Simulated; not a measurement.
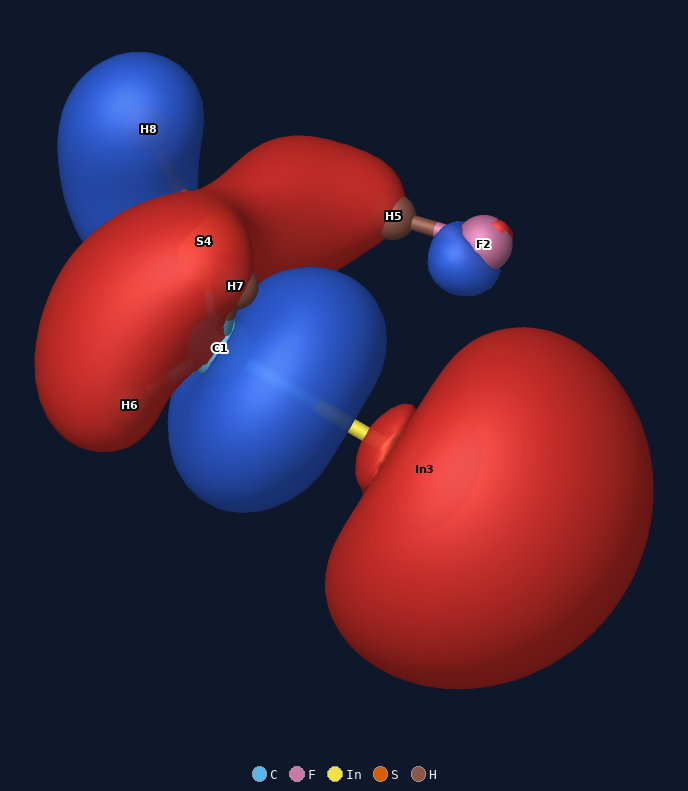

The picture shows: CH4FInS. The HOMO at ±0.06 Å⁻³ᐟ² (red and blue are the two phases), seen at a tilt.

Geometry: BLYP-D3(BJ)/def2-SVP; core potentials replace the inner electrons of In.

Computed with an electronic-structure code, isolated molecule in a Gaussian basis; Kohn-Sham density functional theory, functional PBE0.

```xyz
8

C     0.2201    0.3160    2.2022
F    -1.3507   -2.3562    2.2308
In   -1.6350   -0.2531    3.6816
S    -0.0793   -0.3973    0.5332
H    -0.8598   -1.9131    1.4798
H     0.4853    1.3871    2.1075
H     1.0663   -0.2212    2.6803
H     1.1690   -0.8045    0.1225
```

Describe this orbital and give its energy.

It lies mainly on In3 (about 45 %), C1 (about 35 %) and S4 (about 10 %). Its energy is −5.80 eV.

Run time: the run behind this (8 atoms in its input) took 35 s (wall time) on one thread of AMD EPYC (Zen 3). The host was shared with other jobs. The program was a development build.
